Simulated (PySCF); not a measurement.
**C$_{7}$H$_{7}$FOSi (SMILES O=C(F)c1cccc([SiH3])c1): density, localisation and related maps**

The calculation's input:

```
{"job": {"kind": "nmr", "xc": "PBE0", "basis": "pcSseg-1"}, "charge": 0, "multiplicity": 1}
O     -2.321701    -2.353347     1.150896
C     -2.424876    -1.283775     0.650833
F     -3.683092    -0.781582     0.435872
C     -1.380277    -0.367038     0.202367
C     -1.677949     0.871063    -0.368573
C     -0.644900     1.692955    -0.774952
C      0.670982     1.287962    -0.617717
C      0.993521     0.055814    -0.053034
Si     2.788904    -0.499708     0.173860
C     -0.050343    -0.761390     0.354752
H     -2.705313     1.177801    -0.490371
H     -0.865078     2.652768    -1.218150
H      1.468078     1.941573    -0.942222
H      3.640562     0.356690    -0.652788
H      2.891437    -1.896512    -0.245778
H      3.142202    -0.355592     1.586960
H      0.150846    -1.725652     0.798135
```

Command:

```sh
OMP_NUM_THREADS=1 python probes_run.py task.json out
```

Geometry: GFN2-xTB.

Theory: PySCF, PBE0/pcSseg-1, SCF density, gas phase, non-relativistic.

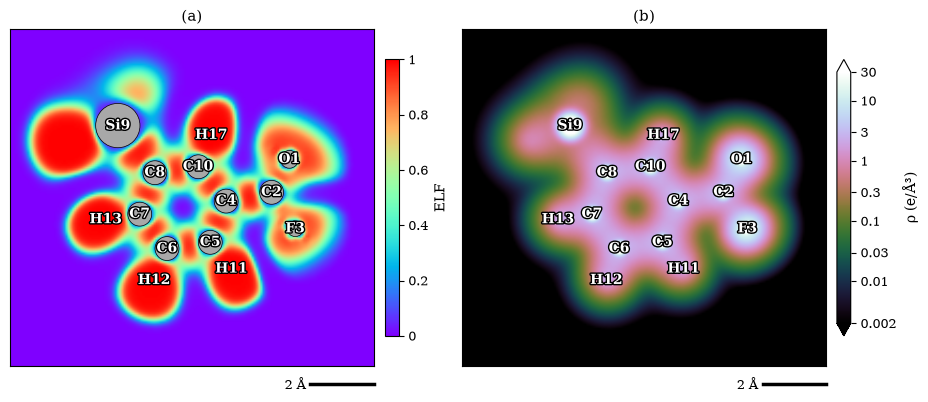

Figure 1. (a) electron localisation function; (b) total electron density on the plane of atoms C2, C4 and C10. Grey discs cover the atomic cores in the ELF map.

Question: What do the fields say about this system?

Answer:
- Atoms in the plane: O, C, F, Si and H.
- C–O (1.19 Å): ρ at the midpoint is about 3.5 e/Å³; the ELF peaks at about 0.85 between the atoms (a short, multiple covalent bond).
- C–F (1.37 Å): ρ at the midpoint is about 2.1 e/Å³, with its minimum of 1.7 e/Å³ about 0.5 Å from C; the ELF peaks at about 0.80 between the atoms, as expected for a shared but strongly polarised pair.
- C–C (1.38 Å): ρ is about 2.1 e/Å³ halfway; the ELF peaks at about 0.95 between the atoms: a covalent bond.
- C–Si (1.89 Å): ρ at the midpoint is about 0.93 e/Å³; the ELF peaks at about 0.95 between the atoms; localised, covalent bonding.
- C–H (1.08 Å): ρ at the midpoint is about 2.1 e/Å³; the ELF climbs to about 1 towards the hydrogen, as it does in any bond to H: an ordinary covalent bond to hydrogen.
- The ELF also peaks beside F3 and O1, away from the bonds: lone-pair regions.

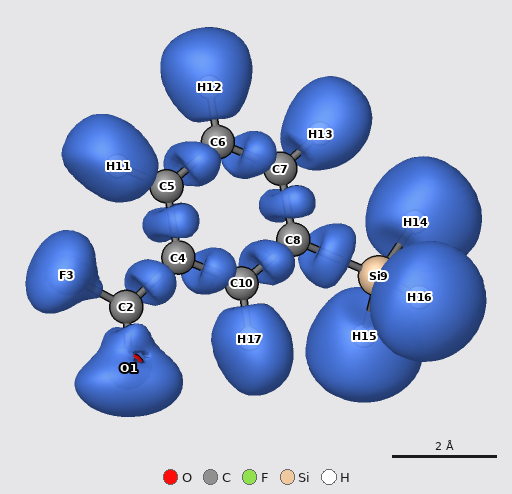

Figure 2. Isosurface of the electron localisation function at 0.75 (blue), seen at a tilt. Core shells and regions of very low density are left out.

Question: What do the ELF domains correspond to?

Answer: The ELF exceeds this value in seven regions between bonded C–C atoms (shared pairs), one region between bonded C–Si atoms (shared pairs), seven regions around hydrogen nuclei, one region on F in which the atom's valence shell and bonds are merged and one region on O in which the atom's valence shell and bonds are merged.

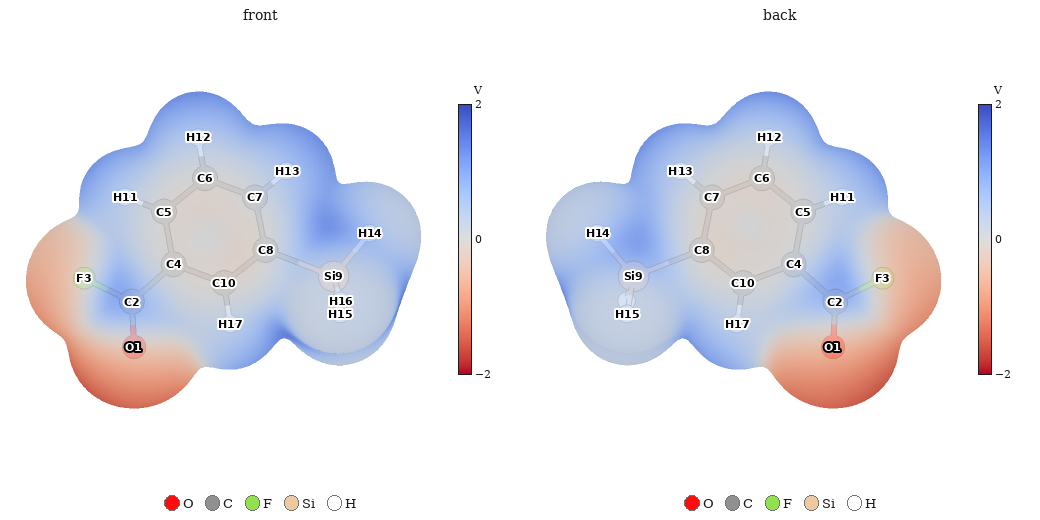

Figure 3. The molecular electrostatic potential painted on the density surface at 0.002 e/bohr³, seen from the front and from behind; red is negative and blue positive.

Question: Where is the surface potential most negative and most positive?

Answer: The most negative region (about −1.5 V, or −35 kcal/mol for a unit charge) lies over O1, the most positive (about +1.4 V, or +32 kcal/mol for a unit charge) over Si9. O1 is a likely acceptor of a hydrogen bond.

Timing: the PBE0/pcSseg-1 NMR shielding run behind this (17 atoms in its input) needed 47 s (wall time) on one thread of Intel Xeon Platinum 8488C, with a peak memory of 0.94 GiB. The host was shared with other jobs, which can slow a run.
